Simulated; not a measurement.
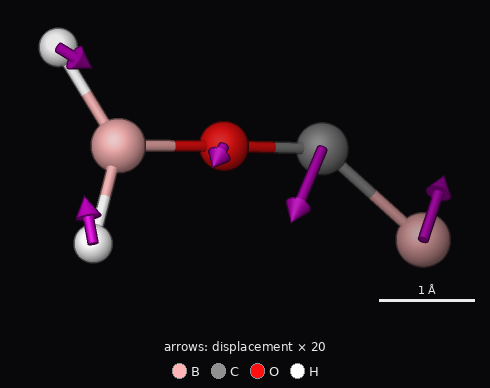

A relaxation of CH$_{2}$B$_{2}$O. The starting structure is drawn; purple arrows show the displacements, 20 times their true length. The two geometries are superimposed by the best rigid fit.

A ball-and-stick model, seen at a tilt.



All numbers below come from RKS PBE0-D4/def2-TZVP. Settings: force threshold 0.005 eV/Å; at most 200 steps.

**Describe the change and its energy.**

After 7 geometry steps the energy has fallen by 0.71 kcal/mol. The largest force component goes from 0.8 to 0.00067 eV/Å. The C atom moves most after the best rigid fit: 0.051 Å. By element the largest moves are C 0.051 Å, B 0.042 Å, H 0.027 Å, O 0.016 Å. Near-neighbour distances that change, for instance: B–H 1.213 → 1.190 Å, C–O 1.257 → 1.238 Å, B–C 1.477 → 1.465 Å, B–O 1.354 → 1.346 Å. Among the angles between lasting bonds that change: B–C–O 138.4° → 143.4°. The run took 17 s on 2 threads of Intel Xeon Platinum 8259CL @ 2.50GHz (shared host).
